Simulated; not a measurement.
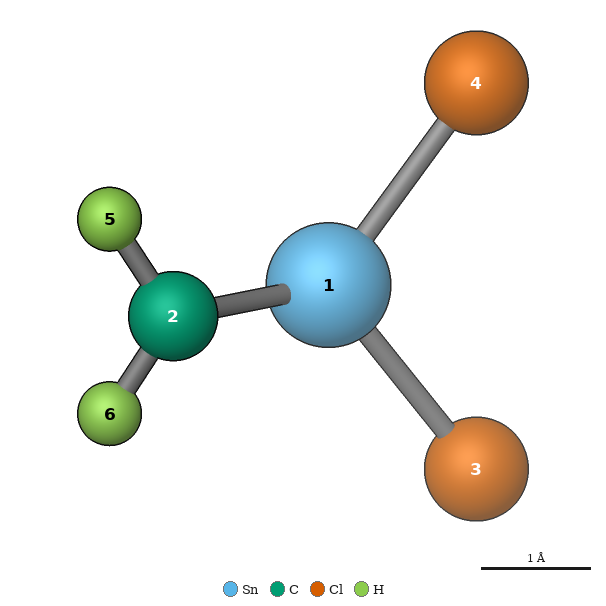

Orthographic view. Depth is shown by fading: the farther an atom, the more it takes the colour of the background. The geometry was computed by an optimisation with PBE0-D4/def2-TZVP.

Give the geometry as a Z-matrix, atoms in numerical order, with these reference atoms: 2 to 1; 3 to 1, 2; 4 to 1, 2, 3; 5 to 2, 1, 4; 6 to 2, 5, 1.

```
Sn 
C    1   1.985
Cl   1   2.310   2   123.1
Cl   1   2.310   2   123.2   3  -140.5
H    2   1.088   1   113.5   4    43.1
H    2   1.088   5   114.7   1  -132.7
```

Run time: the PBE0-D4/def2-TZVP relaxation behind this (6 atoms in its input) took 9.5 s on 4 threads (processor not recorded). The program was a development build.
